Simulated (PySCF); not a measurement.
Atomic calculation, with input and output: Al⁺

Al⁺, configuration 1s2 2s2 2p6 3p2, multiplicity 3. Computed at this level: unrestricted TPSSh, ANO-RCC-VTZP, spin-free X2C-1e, Gaussian nucleus (PySCF).

## The input
```python
from pyscf import gto, scf, dft, mp, cc
import basis_set_exchange as bse
mol = gto.M(atom="Al 0 0 0", charge=1, spin=2, symmetry="D2h",
            basis=gto.basis.parse(bse.get_basis("ANO-RCC-VTZP", elements=["Al"], fmt="nwchem")),
            nucmod="G")
mf = dft.UKS(mol, xc="TPSSH").sfx2c1e()
mf.irrep_nelec = {'Ag': (2, 2), 'B1u': (2, 1), 'B2u': (2, 1), 'B3u': (1, 1)}
mf.kernel()
```

The script is an equivalent of what the driver set up; the driver started from orbitals of its own, so the log can be shorter than this script's would be, and it computed the properties (radii, ⟨L²⟩, response) afterwards. It held the occupations shell by shell, which the script's counts by irreducible representation don't always enforce.

## Log (extracts)
```
damping factor = 0
level_shift factor = 0
DIIS = <class 'pyscf.scf.diis.CDIIS'>
diis_start_cycle = 1
diis_space = 10
diis_damp = 0
SCF conv_tol = 1e-09
SCF conv_tol_grad = None
number electrons alpha = 7  beta = 5
XC functionals = TPSSH
    V. N. Staroverov, G. E. Scuseria, J. Tao, and J. P. Perdew.,  J. Chem. Phys. 119, 12129 (2003)
cycle= 1 E= -242.207362620437  delta_E= -0.00343  |g|= 0.00497  |ddm|= 0.082
cycle= 2 E= -242.207372349985  delta_E= -9.73e-06  |g|= 0.00217  |ddm|= 0.00396
cycle= 3 E= -242.207372961084  delta_E= -6.11e-07  |g|= 0.00036  |ddm|= 0.000647
cycle= 4 E= -242.20737299168  delta_E= -3.06e-08  |g|= 1.59e-05  |ddm|= 0.000211
cycle= 5 E= -242.207372991942  delta_E= -2.62e-10  |g|= 9.18e-07  |ddm|= 2.71e-05
converged SCF energy = -242.207372991942  <S^2> = 2.0000075  2S+1 = 3.000005
```

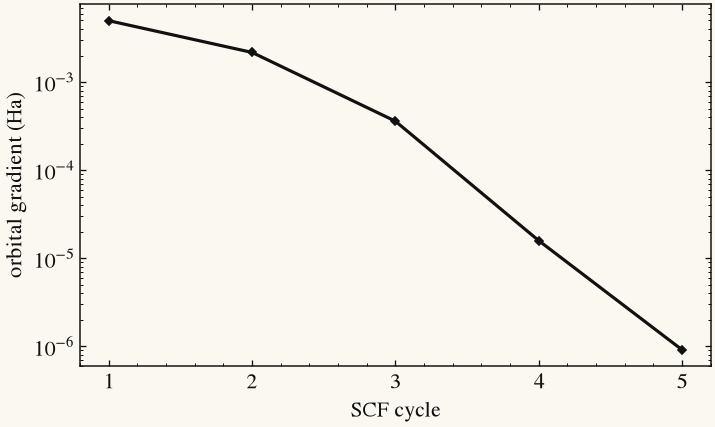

**Figure 1.** Convergence: orbital gradient against the SCF cycle. The residual falls at every step. It goes from 0.0050 to 9.2×10⁻⁷ in 5 steps.

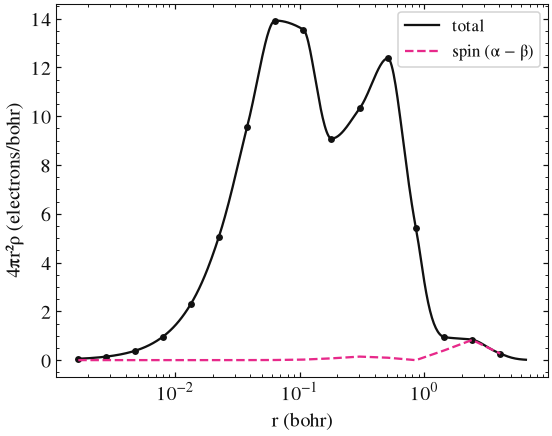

**Figure 2.** Spherically averaged radial density 4πr²ρ of the mean field and its spin part; markers are the stored points, which are sparse, and the line is a monotone interpolation between them. The largest stored value is 13.9 electrons/bohr at r = 0.064 bohr. Root-mean-square radii of the shells: 1s 0.139, 2p 0.675, 2s 0.681, 3p 3.00 bohr.

## Summary

| quantity | value |
| --- | --- |
| outcome | converged |
| total energy | −242.207373 hartree |
| ⟨S²⟩ | 2.000 |
| ⟨L²⟩ | 2.00 |
| SCF iterations | 5 |
| hardware | 1 CPU thread, shared host |
| CPU time | 3 s (integrals apart) |

## Remarks

The driver held the occupations shell by shell, and empty s levels lie below the filled 3p. This is not the ground configuration of the species. Caveats: unstable response matrix: no polarizability.
